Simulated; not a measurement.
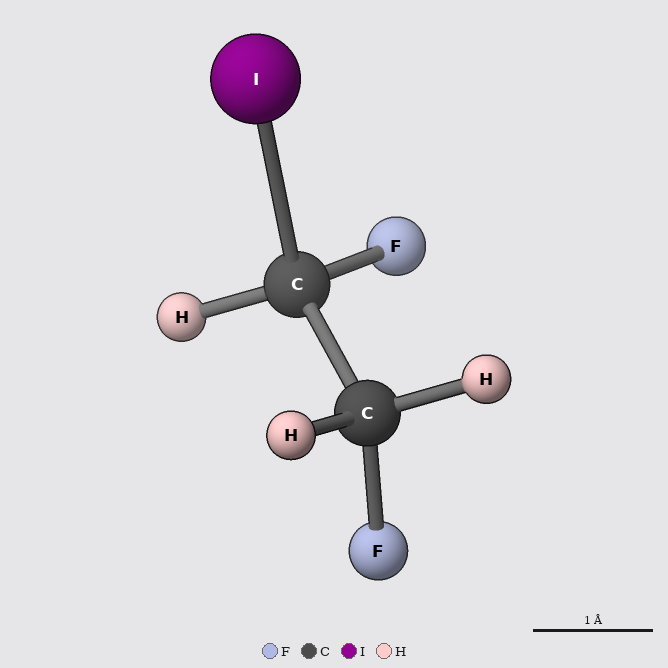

Starting geometry of the run.

Input file:

```yaml
crystal:
  periodic: [false, false, false]
  atoms:
    - {symbol: F, position_ang: [0.018684, -1.090857, 1.508399]}
    - {symbol: C, position_ang: [0.372550, -0.024695, 0.710752]}
    - {symbol: C, position_ang: [-0.389969, -0.110192, -0.581468]}
    - {symbol: F, position_ang: [-0.011658, -1.198641, -1.292759]}
    - {symbol: I, position_ang: [0.000927, 1.677000, -1.718025]}
    - {symbol: H, position_ang: [0.123434, 0.902774, 1.230926]}
    - {symbol: H, position_ang: [1.447507, -0.070658, 0.518796]}
    - {symbol: H, position_ang: [-1.469275, -0.141832, -0.432322]}
basis:
  gaussian: {orbitals: def2-SVP}
hamiltonian: {xc: {name: PBE}, dispersion: d3bj}
md: {timestep: 1 fs, n_steps: 20, ensemble: nve, temperature: 300, initial_velocities: maxwell_boltzmann, seed: 516}
```

It was started with:

```sh
dft run in.yaml --threads 4 --pin off --events-out ev --progress --plain --max-ram 10444MiB
```

Result (its end):

```
mean field -15642.83787169 eV, -574.8636886884 hartree, gradient 2.2e-5 eV, S^2 0.000000; 1 other end points of the search recorded, 0 dependent functions left out
the calculation of the forces begins
reference -15642.83789713 eV, -574.8636896233 hartree; 29, 29 occupied and 68, 68 virtual orbitals, 1102 factors
md step    20: t =    20.00 fs  T =   215.4 K  F+E_penalty+E_count = -15643.00357344 eV  E_kin = 0.167019 eV  conserved = -15642.83655441 eV  (29 SCF iters, 3 dispersion substeps)
Total energy: -15643.00359888 eV, -574.8697790503 hartree
Atom 0 at    -0.013792    -1.098804     1.533177 Å, force     0.379114     1.172234    -0.689030 eV/Å
Atom 1 at     0.408367    -0.026814     0.685950 Å, force    -0.398160    -0.458975     0.659606 eV/Å
Atom 2 at    -0.374067    -0.135572    -0.613915 Å, force     0.621545    -0.077883     1.043270 eV/Å
Atom 3 at    -0.005376    -1.253439    -1.267245 Å, force     0.195851    -0.261422    -0.534193 eV/Å
Atom 4 at    -0.001703     1.689543    -1.719354 Å, force     0.020810     0.270923    -0.416649 eV/Å
Atom 5 at     0.269718     0.983805     1.182690 Å, force    -0.083203    -0.805169    -0.173117 eV/Å
Atom 6 at     1.473946    -0.171798     0.435280 Å, force     0.272432    -0.005659     0.129816 eV/Å
Atom 7 at    -1.433469    -0.190632    -0.398973 Å, force    -1.008388     0.165951    -0.019703 eV/Å
Dipole moment:    -0.011514     0.254297     0.063618 e Å
```

The calculation finished and met its thresholds.

Run time: the calculation behind this (8 atoms in its input) took 17 s (wall time) on 4 threads of AMD EPYC 7B13. The host was shared, so the time is rough. The program was a development build.
